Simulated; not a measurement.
# Layer-resolved density of states of 2H-TaSe₂ bilayer

The density of states of 2H-TaSe₂ bilayer, projected onto the atoms of each layer (PBE-D3(BJ), 18 × 18 k-points in the plane). Symbols along the top name the layers, the dashed line is the Fermi level. The brightest or darkest 1 % of values share one colour.

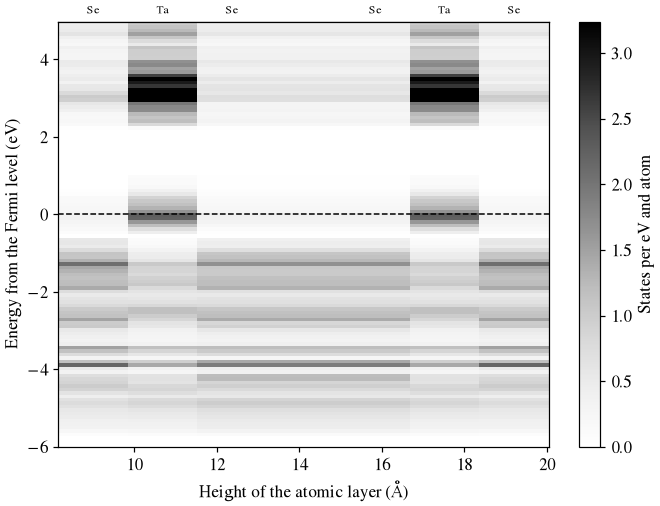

Within 1 eV of the Fermi level the Ta layers at 10.7 and 17.5 Å have the most states, 0.77 per eV and atom, and the Se layers at 9.0, 12.4, 15.8 and 19.2 Å the fewest, 0.22. Spin–orbit coupling is left out.

Unless a measurement is named, the values are calculated.

The run (SCF, bands and DOS, PBE-D3(BJ), TaSe2, 6 atoms, k-mesh 18×18×1, cutoff 420 eV) took 27 s on 4 threads of Intel Xeon Platinum 8488C (Sapphire Rapids), shared host.
